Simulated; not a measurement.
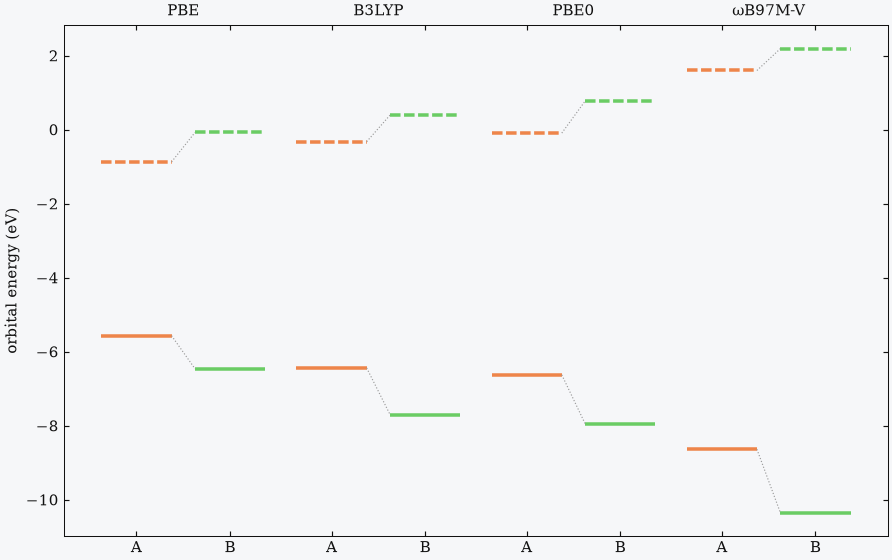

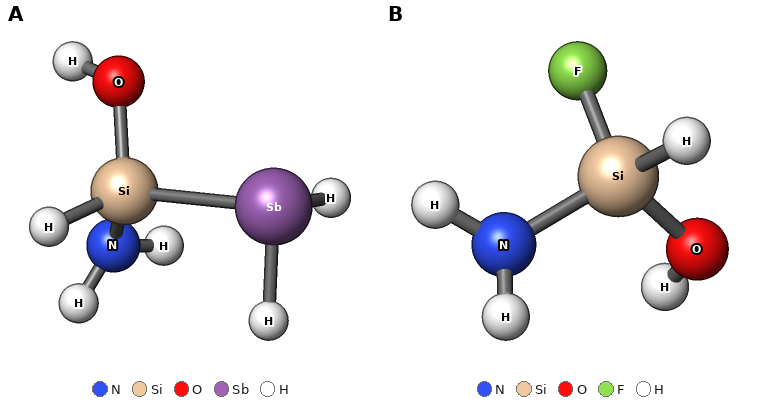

One change: A, SiSbNH₆O (SMILES N[Si@H](O)[SbH2]), becomes B, SiNH₄OF (SMILES N[Si@@H](O)F). SbH₂ on Si is replaced by F. HOMO (solid) and LUMO (dashed) computed in def2-TZVPP at PBE0-D4/def2-TZVP geometries, both minima by their frequencies, gas phase. Empty levels above zero depend strongly on the basis.

Q: What does the change do to HOMO and LUMO?

A: PBE: the HOMO falls by 0.89 eV, the LUMO rises by 0.80 eV, and the separation goes from 4.70 to 6.38 eV. B3LYP: the HOMO falls by 1.26 eV, the LUMO rises by 0.72 eV, and the separation goes from 6.12 to 8.10 eV. PBE0: the HOMO falls by 1.32 eV, the LUMO rises by 0.87 eV, and the separation goes from 6.53 to 8.73 eV. ωB97M-V: the HOMO falls by 1.71 eV, the LUMO rises by 0.59 eV, and the separation goes from 10.23 to 12.54 eV.

Q: Do the functionals agree on the effect?

A: They agree on the direction for both levels; the HOMO shift lies between −1.71 and −0.89 eV and the LUMO shift between 0.59 and 0.87 eV, while the separations themselves differ by up to 6.2 eV between functionals.

Caveats: core potentials past krypton; spin-orbit coupling is left out, and with Sb it can shift these values.
